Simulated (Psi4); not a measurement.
**ZnB2H2O: single-point calculation**

System: ZnB2H2O.
Method: r2SCAN/6-31G*, RKS (Psi4 1.11).

The geometry comes from this level: PBE0-D4/def2-TZVP.

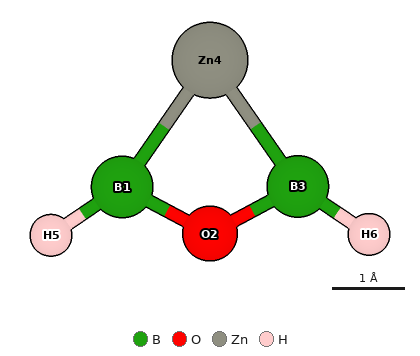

Fig. 1: The input geometry (ball-and-stick view, seen on its broad side; atoms are numbered from 1 in the order of the input). Sticks mark near contacts.

## Key numbers

- outcome: converged
- total energy: −1905.061796 hartree
- basis functions: 88
- HOMO: −4.71 eV
- LUMO: −2.23 eV
- dipole moment: 1.06 D
- hardware: 1 thread of AMD EPYC (Zen 3), 64 GiB of memory available, shared host
- wall time: 21 s
- peak memory: 0.94 GiB

## Input file (b2h2ozn.py)
```python
import psi4

psi4.set_memory(1600000000)
psi4.set_num_threads(1)
psi4.core.set_output_file('psi4.out', False)

geom = psi4.geometry("""
B     -0.627200     0.542100    -0.897500
O      0.285900     0.514800     0.146400
B      0.606500    -0.629100     0.862700
Zn    -0.811100    -1.552300    -0.460100
H     -0.822400     1.590100    -1.441800
H      1.410400    -0.529500     1.743900
units angstrom
symmetry c1
""")

psi4.set_options({
    'basis': '6-31G*',
    'reference': 'rks',
    'scf_type': 'df',
    'level_shift': 0.5,
})

result = psi4.energy("r2scan")
print('E =', round(result, 9))
```

Launched with:
```bash
python b2h2ozn.py
```

## The program's output
```
=> Loading Basis Set <=

    Name: 6-31G*
    Role: ORBITAL
    Keyword: BASIS

         ---------------------------------------------------------
                                   SCF
                              RKS Reference
                        1 Threads,   1525 MiB Core
         ---------------------------------------------------------

  ==> Geometry <==

    Molecular point group: c1
    Full point group: C1

    Geometry (in Angstrom), charge = 0, multiplicity = 1:

       Center              X                  Y                   Z               Mass
    ------------   -----------------  -----------------  -----------------  -----------------
         B           -0.175910736538     1.416411336448    -0.636329914737    11.009305360000
         O            0.737189263462     1.389111336448     0.407570085263    15.994914619570
         B            1.057789263462     0.245211336448     1.123870085263    11.009305360000
         ZN          -0.359810736538    -0.677988663552    -0.198929914737    63.929142010000
         H           -0.371110736538     2.464411336448    -1.180629914737     1.007825032230
         H            1.861689263462     0.344811336448     2.005070085263     1.007825032230

  Running in c1 symmetry.

  Rotational constants: A =      0.39319  B =      0.15518  C =      0.11127 [cm^-1]
  Rotational constants: A =  11787.47945  B =   4652.17481  C =   3335.67933 [MHz]
  Nuclear repulsion =  181.900182713959623

  Charge       = 0
  Multiplicity = 1
  Electrons    = 50
  Nalpha       = 25
  Nbeta        = 25

  ==> Algorithm <==

  SCF Algorithm Type is DF.
  DIIS enabled.
  MOM disabled.
  Fractional occupation disabled.
  Guess Type is SAD.
  Energy threshold   = 1.00e-06
  Density threshold  = 1.00e-06
  Integral threshold = 1.00e-12

  ==> Primary Basis <==

  Basis Set: 6-31G*
    Blend: 6-31G*
    Number of shells: 34
    Number of basis functions: 88
    Number of Cartesian functions: 88
    Spherical Harmonics?: false
    Max angular momentum: 3

  ==> DFT Potential <==

   => LibXC <=

    Version 7.1.2

   => Composite Functional: R2SCAN <=

    r2SCAN Meta-GGA XC Functional  (0.1021/acs.jpclett.0c02405)

    Deriv               =              1
    GGA                 =           TRUE
    Meta                =           TRUE

    Exchange Hybrid     =          FALSE
    MP2 Hybrid          =          FALSE

   => Exchange Functionals <=

    1.0000   XC_MGGA_X_R2SCAN

   => Correlation Functionals <=

    1.0000   XC_MGGA_C_R2SCAN

   => LibXC Density Thresholds  <==

    XC_MGGA_C_R2SCAN:  1.00E-15
    XC_MGGA_X_R2SCAN:  1.00E-11

   => Molecular Quadrature <=

    Radial Scheme          =       TREUTLER
    Pruning Scheme         =           NONE
    Nuclear Scheme         =       TREUTLER

    Blocking Scheme        =         OCTREE
    BS radius alpha        =              1
    Pruning alpha          =              1
    Radial Points          =             75
    Spherical Points       =            302
    Total Points           =         130094
    Total Blocks           =           1062
    Max Points             =            256
    Max Functions          =             87
    Weights Tolerance      =       1.00E-15

   => Loading Basis Set <=

    Name: (6-31G* AUX)
    Role: JKFIT
    Keyword: DF_BASIS_SCF

  ==> Integral Setup <==

  DFHelper Memory: AOs need 0.047 GiB; user supplied 0.457 GiB.
  SCF_SUBTYPE=INCORE selected. In-core MEM_DF algorithm will be used.
  Using in-core AOs.

  ==> MemDFJK: Density-Fitted J/K Matrices <==

    J tasked:                   Yes
    K tasked:                    No
    wK tasked:                   No
    Memory [MiB]:               468
    Algorithm:                 Core
    Schwarz Cutoff:           1E-12
    Mask sparsity (%):       0.5165
    Fitting Condition:        1E-10

   => Auxiliary Basis Set <=

  Basis Set: (6-31G* AUX)
    Blend: CC-PVDZ-JKFIT + DEF2-UNIVERSAL-JKFIT
    Number of shells: 148
    Number of basis functions: 670
    Number of Cartesian functions: 670
    Spherical Harmonics?: false
    Max angular momentum: 6

  Cached 100.0% of DFT collocation blocks in 0.660 [GiB].

  Minimum eigenvalue in the overlap matrix is 1.0820311581E-03.
  Reciprocal condition number of the overlap matrix is 1.5190889670E-04.
    Using symmetric orthogonalization.

  ==> Pre-Iterations <==

  SCF Guess: Superposition of Atomic Densities via on-the-fly atomic UHF (no occupation information).

   -------------------------
    Irrep   Nso     Nmo
   -------------------------
     A         88      88
   -------------------------
    Total      88      88
   -------------------------

  ==> Iterations <==

                           Total Energy        Delta E     RMS |[F,P]|

   @DF-RKS iter SAD: -1902.10070784934260   -1.90210e+03   0.00000e+00
   @DF-RKS iter   1: -1902.52733835691356   -4.26631e-01   3.81393e-02 DIIS/ADIIS/SHIFT
   @DF-RKS iter   2: -1860.23984419852172    4.22875e+01   8.69599e-02 DIIS/ADIIS/SHIFT
   @DF-RKS iter   3: -1873.52250196578643   -1.32827e+01   1.02329e-01 ADIIS/SHIFT
   @DF-RKS iter   4: -1884.15697595783467   -1.06345e+01   9.83838e-02 DIIS/ADIIS/SHIFT
   @DF-RKS iter   5: -1893.00580431782100   -8.84883e+00   7.99671e-02 DIIS/ADIIS/SHIFT
   @DF-RKS iter   6: -1901.64790308409465   -8.64210e+00   4.23597e-02 DIIS/ADIIS/SHIFT
   @DF-RKS iter   7: -1904.07706111032189   -2.42916e+00   1.78436e-02 DIIS/ADIIS/SHIFT
   @DF-RKS iter   8: -1904.68950217363044   -6.12441e-01   4.37293e-03 DIIS/ADIIS
   @DF-RKS iter   9: -1904.98216920991172   -2.92667e-01   6.14370e-03 DIIS/ADIIS
   @DF-RKS iter  10: -1905.04516753592929   -6.29983e-02   3.09064e-03 DIIS/ADIIS
   @DF-RKS iter  11: -1905.05990280093101   -1.47353e-02   8.91531e-04 DIIS/ADIIS
   @DF-RKS iter  12: -1905.06157896176364   -1.67616e-03   2.65870e-04 DIIS/ADIIS
   @DF-RKS iter  13: -1905.06178924024925   -2.10278e-04   3.73821e-05 DIIS
   @DF-RKS iter  14: -1905.06179555713652   -6.31689e-06   6.71989e-06 DIIS
   @DF-RKS iter  15: -1905.06179575137980   -1.94243e-07   1.64697e-06 DIIS
   @DF-RKS iter  16: -1905.06179575955662   -8.17681e-09   1.09214e-06 DIIS
   @DF-RKS iter  17: -1905.06179576723321   -7.67659e-09   8.23342e-08 DIIS
  Energy and wave function converged.

  ==> Post-Iterations <==

   Electrons on quadrature grid:
      Ntotal   =   50.0000129802 ; deviation = 1.298e-05

    Orbital Energies [Eh]
    ---------------------

    Doubly Occupied:

       1A   -346.685477     2A    -42.033615     3A    -36.990790
       4A    -36.989326     5A    -36.986726     6A    -19.033347
       7A     -6.676490     8A     -6.676480     9A     -4.736686
      10A     -3.115010    11A     -3.111981    12A     -3.104047
      13A     -1.017076    14A     -0.560040    15A     -0.443682
      16A     -0.398236    17A     -0.392980    18A     -0.378318
      19A     -0.362831    20A     -0.361084    21A     -0.357882
      22A     -0.355912    23A     -0.355760    24A     -0.233006
      25A     -0.172990

    Virtual:

      26A     -0.081944    27A     -0.073677    28A     -0.072714
      29A      0.049071    30A      0.060801    31A      0.078068
      32A      0.112183    33A      0.153810    34A      0.197443
      35A      0.199621    36A      0.205276    37A      0.237626
      38A      0.289607    39A      0.370624    40A      0.467448
      41A      0.474399    42A      0.509154    43A      0.513800
      44A      0.588546    45A      0.590883    46A      0.720016
      47A      0.782001    48A      0.901500    49A      0.920671
      50A      0.956369    51A      1.030621    52A      1.110770
      53A      1.153822    54A      1.160107    55A      1.239008
      56A      1.241144    57A      1.254772    58A      1.333568
      59A      1.362060    60A      1.372488    61A      1.450980
      62A      1.543935    63A      1.588023    64A      1.624185
      65A      1.725785    66A      1.793628    67A      1.817476
      68A      2.051513    69A      2.088141    70A      2.112381
      71A      2.152176    72A      2.278852    73A      2.316673
      74A      2.317365    75A      2.363323    76A      2.371081
      77A      2.389086    78A      2.395578    79A      2.408510
      80A      2.459170    81A      2.557923    82A      2.605189
      83A      2.834173    84A      2.898197    85A      3.570663
      86A      3.632206    87A      3.986578    88A     47.648637

    Final Occupation by Irrep:
              A
    DOCC [    25 ]
    NA   [    25 ]
    NB   [    25 ]

  @DF-RKS Final Energy: -1905.06179576723321

   => Energetics <=

    Nuclear Repulsion Energy =            181.9001827139596230
    One-Electron Energy =               -3015.4923231621614832
    Two-Electron Energy =                1017.0386714175999714
    DFT Exchange-Correlation Energy =     -88.5083267366312469
    Empirical Dispersion Energy =           0.0000000000000000
    VV10 Nonlocal Energy =                  0.0000000000000000
    Total Energy =                      -1905.0617957672332068

Computation Completed

Properties will be evaluated at   0.000000,   0.000000,   0.000000 [a0]

Properties computed using the SCF density matrix

 Multipole Moments:

 ------------------------------------------------------------------------------------
     Multipole            Electronic (a.u.)      Nuclear  (a.u.)        Total (a.u.)
 ------------------------------------------------------------------------------------

 L = 1.  Multiply by 2.5417464519 to convert [e a0] to [Debye]
 Dipole X            :         -2.0840491            1.8957037           -0.1883454
 Dipole Y            :         -3.9276188            3.5726535           -0.3549653
 Dipole Z            :         -1.1525540            1.0484281           -0.1041258
 Magnitude           :                                                    0.4151103

 ------------------------------------------------------------------------------------

	total time  =         18 seconds =       0.30 minutes
```

## Standard output
```
E = -1905.061795767
```

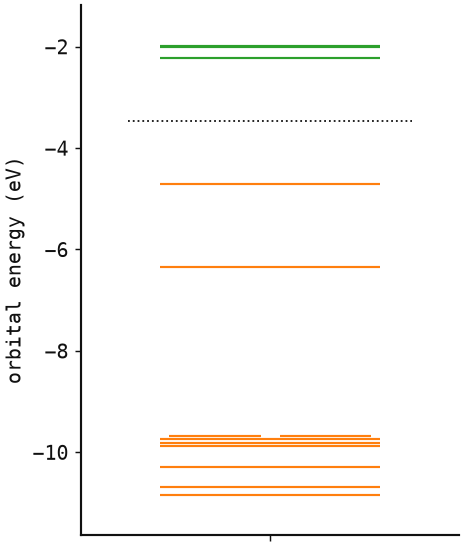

Fig. 2: Orbital energies near the frontier; the dotted line parts filled from empty levels, and levels within 0.02 eV of each other stand side by side. Highest filled −4.71 eV, lowest empty −2.23 eV, 2.48 eV apart.
